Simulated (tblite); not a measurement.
**Run report: B2NH5O (charge +1), energy and gradient calculation**

B2NH5O, charge +1, multiplicity 2, computed with GFN2-xTB, R-SCC (tblite 0.8.0).

The geometry is that of the parent species in another charge or spin state. The geometry comes from this level: GFN2-xTB.

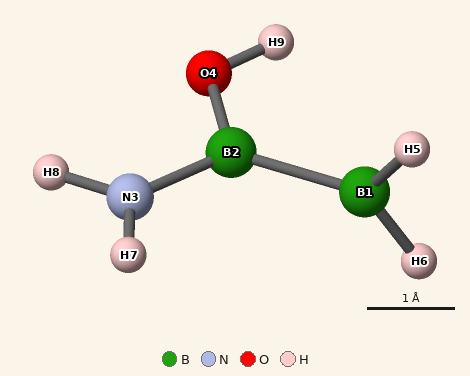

**Figure 1.** The input geometry (ball-and-stick view, seen at a tilt; atoms are numbered from 1 in the order of the input). Bond lengths as drawn: B–B 1.68 Å, B–H 1.17 Å, B–N 1.40 Å, B–O 1.38 Å, H–N 1.00 to 1.01 Å and H–O 0.95 Å.

## Results in brief

| quantity | value |
| --- | --- |
| outcome | converged |
| total energy | −11.528951 hartree |
| basis functions | 21 |
| largest force | 3.203 eV/Å |
| hardware | 1 thread of Intel Xeon @ 2.70GHz, 189 GiB of memory available, shared host |
| peak memory | 0.067 GiB |

## Notes

The record of the run, not the program, notes: no spin polarisation.

## The input (run.py)
```python
"""GFN2-xTB energy and gradient"""
import json
import numpy as np
from tblite.interface import Calculator

symbols = ["B", "B", "N", "O", "H", "H", "H", "H", "H"]
numbers = np.array([5, 5, 7, 8, 1, 1, 1, 1, 1])
positions = np.array([  # bohr
    [0.234477, 2.403486, -1.193286],
    [-0.186932, -0.272196, 0.444879],
    [0.656056, -2.638568, -0.410600],
    [-1.391632, -0.385901, 2.757602],
    [2.116285, 3.570921, -1.098554],
    [-1.364590, 3.290599, -2.447309],
    [1.580794, -2.942360, -2.036539],
    [0.361675, -4.217547, 0.605997],
    [-2.006152, 1.191586, 3.377829],
])

calculator = Calculator("GFN2-xTB", numbers, positions, charge=1, uhf=1)
calculator.set("accuracy", 0.1)
result = calculator.singlepoint()

print(f"Energy: {result.get('energy'):.8f} Eh")
eps = np.atleast_2d(result.get("orbital-energies")) * 27.211386
occ = np.atleast_2d(result.get("orbital-occupations"))
filled = occ.sum(axis=0) if eps.shape[0] == 1 else occ[0]
homo = np.nonzero(filled > 0.5)[0].max()
print("  MO   occupation   energy/eV")
for i in range(max(0, homo - 4), min(eps.shape[1], homo + 5)):
    print(f"{i + 1:4d} {filled[i]:10.4f} {eps[0, i]:12.4f}")
mu = result.get("dipole") * 2.541746
print(f"|mu|: {np.linalg.norm(mu):.4f} D, components " + " ".join(f"{c:.4f}" for c in mu))
q = result.get("charges")
g = result.get("gradient")
print("atom     charge      dE/dx        dE/dy        dE/dz   (Eh/bohr)")
for i, s in enumerate(symbols):
    print(f"{s:<2}{i + 1:<3} {q[i]:9.4f} {g[i, 0]:12.7f} {g[i, 1]:12.7f} {g[i, 2]:12.7f}")
print(f"gradient norm {np.linalg.norm(g):.6f} Eh/bohr")
out = {k: np.asarray(result.get(k)).tolist() for k in ("energy", "gradient", "charges", "dipole", "orbital-energies", "orbital-occupations")}
out.update(symbols=symbols, positions=(positions * 0.529177210903).tolist())
json.dump(out, open("results.json", "w"))
```

Launched with:
```bash
python run.py
```

## The program's output
```
------------------------------------------------------------
  cycle        total energy    energy error   density error
------------------------------------------------------------
      1     -11.31898378115  -1.1437105E+01   3.9189259E-01
      2     -11.34041582125  -2.1432040E-02   3.0750979E-01
      3     -11.40295179974  -6.2535978E-02   1.6062246E-01
      4     -11.51414683371  -1.1119503E-01   6.9347496E-02
      5     -11.51997418850  -5.8273548E-03   5.6112000E-02
      6     -11.51875218066   1.2220078E-03   4.6068936E-02
      7     -11.45295531231   6.5796868E-02   1.0685827E-01
      8     -11.52695283860  -7.3997526E-02   1.8256477E-02
      9     -11.52785361903  -9.0078042E-04   1.3444628E-02
     10     -11.52893509843  -1.0814794E-03   1.8354533E-03
     11     -11.52894187441  -6.7759829E-06   1.2792191E-03
     12     -11.52895078113  -8.9067140E-06   2.9380564E-04
     13     -11.52895114762  -3.6649368E-07   1.0600748E-04
     14     -11.52895118904  -4.1419234E-08   4.9717160E-05
     15     -11.52895119881  -9.7719042E-09   2.5473632E-05
     16     -11.52895120311  -4.3014410E-09   2.3412714E-06
     17     -11.52895120311   6.6400219E-12   3.1766390E-06
     18     -11.52895120310   8.4039442E-12   3.6041534E-06
     19     -11.52895120318  -8.0856211E-11   3.0573332E-07
------------------------------------------------------------

 total:                                   0.008 sec
Energy: -11.52895120 Eh
  MO   occupation   energy/eV
   7     2.0000     -19.4751
   8     2.0000     -19.4161
   9     2.0000     -18.1266
  10     1.8512     -17.2462
  11     1.1488     -17.1560
  12     0.0000     -14.4513
  13     0.0000     -10.7672
  14     0.0000      -4.2157
  15     0.0000      -1.8915
|mu|: 1.2021 D, components 0.1247 1.0287 -0.6093
atom     charge      dE/dx        dE/dy        dE/dz   (Eh/bohr)
B 1      0.2504   -0.0013919   -0.0194951    0.0108728
B 2      0.3510    0.0151070    0.0430877   -0.0423572
N 3     -0.2455   -0.0024736   -0.0224131    0.0094490
O 4     -0.3307   -0.0192332   -0.0231870    0.0411991
H 5      0.0617   -0.0014128    0.0079634   -0.0054100
H 6      0.0584    0.0031117    0.0080720   -0.0033111
H 7      0.2288   -0.0031075    0.0028301    0.0042293
H 8      0.2682    0.0029451    0.0030213   -0.0035082
H 9      0.3578    0.0064552    0.0001208   -0.0111636
gradient norm 0.089411 Eh/bohr
```

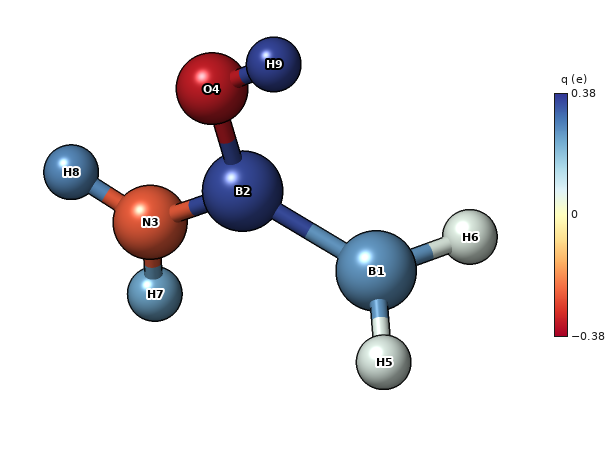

**Figure 2.** Mulliken charges, as the colour of each atom (ball-and-stick view, seen at a tilt; atoms are numbered from 1 in the order of the input). By element: B +0.25 to +0.35, N −0.25, O −0.33 and H +0.06 to +0.36 e.

The tblite run behind this (9 atoms in its input) took 0.31 s of wall time on one thread of Intel Xeon at 2.7 GHz. The machine was shared with other jobs, which can slow a run.
